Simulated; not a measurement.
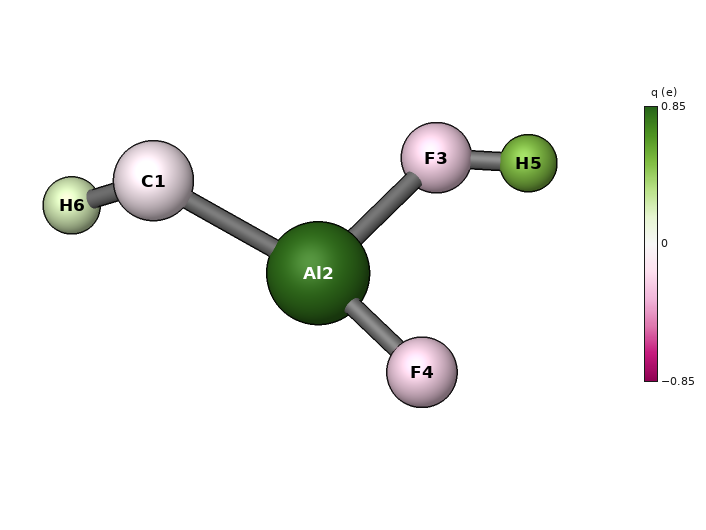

Atoms are coloured by their Mulliken charges. The species has charge +1 and is a spin singlet. The computed structure is the end point of a PBE0-D4/def2-TZVP optimisation. No frequency run is at hand to confirm it as a minimum. Properties computed with RKS PBE0-D4/def2-TZVP.

Which atom carries the highest charge (most positive or least negative)?

Answer. Al2 (0.80 e).

And the lowest?

Answer. F3, F4 (−0.21 e).

Give the Mulliken charges atom by atom.

```csv
atom,value (e)
C1,−0.10
Al2,0.80
F3,−0.21
F4,−0.21
H5,0.50
H6,0.22
```

Mulliken values depend strongly on the basis set and can even reverse the polarity of a bond.

Timing: the PBE0-D4/def2-TZVP run behind this (6 atoms in its input) took 22 s of wall time on 2 threads of Arm Neoverse V1. The host was shared, and the program was a development build.
